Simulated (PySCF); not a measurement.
```xyz
15
charge 0, multiplicity 1
O     2.7385   -0.9358   -0.2878
N     2.0539    0.0997    0.3327
C     0.6742    0.0980    0.1136
C    -0.0128   -1.0719   -0.2315
C    -1.3985   -1.0470   -0.3681
C    -2.1192    0.1283   -0.1654
C    -1.4307    1.2941    0.1731
C    -0.0474    1.2855    0.3097
H     3.1113   -1.4418    0.4440
H     2.4921    0.9790    0.0680
H     0.5551   -1.9859   -0.4039
H    -1.9211   -1.9669   -0.6428
H    -3.2055    0.1390   -0.2748
H    -1.9774    2.2275    0.3297
H     0.4835    2.2036    0.5775
```

Work out the structure from the coordinates.

Formula C6H7NO. As SMILES it reads `ONc1ccccc1`. Independent rings (smallest set): 1 of 6 members, 1 of them aromatic. This geometry has C1 symmetry. Coordination: 1 O bent; 1 N trigonal pyramidal; 6 C trigonal planar.

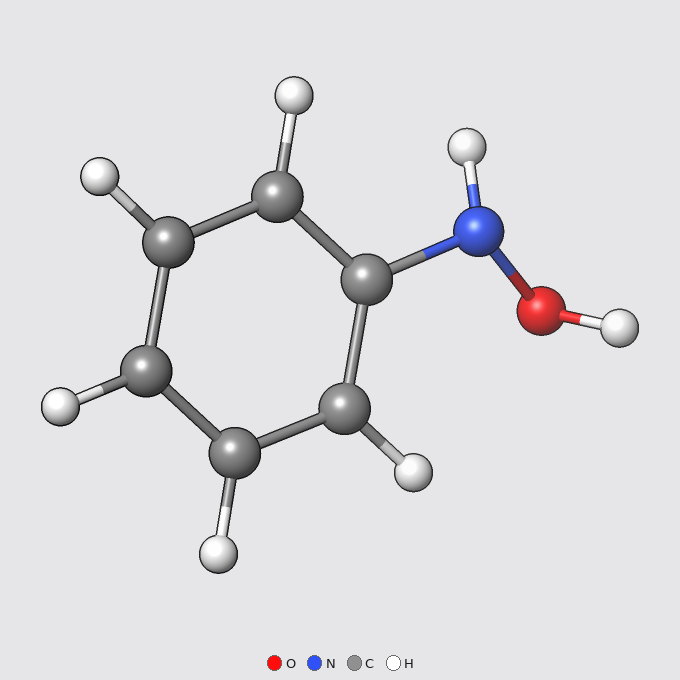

Figure made from data computed with PySCF.

The TDDFT CAM-B3LYP/def2-SVPD run behind this (15 atoms in its input) needed 59 s on one thread (processor not recorded).
